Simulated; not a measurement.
# Bands of 1T-HgCl₂ under 1T-TaO₂ along high-symmetry lines by spin

1T-HgCl₂ under 1T-TaO₂; a = 3.400 Å in the plane. A PBE calculation by the program (a plane-wave cutoff of 420 eV and 18 × 18 × 1 k-points). The cell of 6 atoms carries a moment of 0.99 μB. Zero is the Fermi level, the same for both spins.

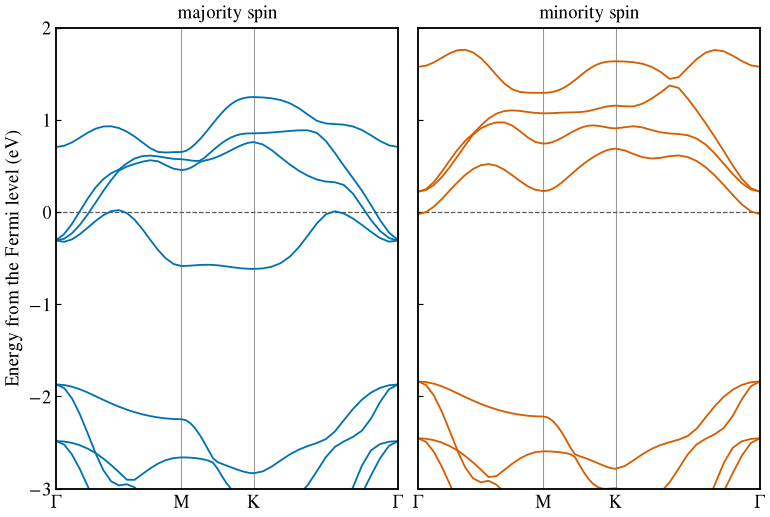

Three majority bands cross the Fermi level. One minority band crosses the Fermi level. The bands are those of this one magnetic state; whether another order of the moments lies lower isn't tested here. Spin–orbit coupling is left out.

The run (SCF, bands and DOS, PBE-D4, spin-polarised, TaHgCl2O2, 6 atoms, k-mesh 18×18×1, cutoff 420 eV) took 37 s on 4 threads of Intel Xeon Platinum 8488C (Sapphire Rapids), shared host.
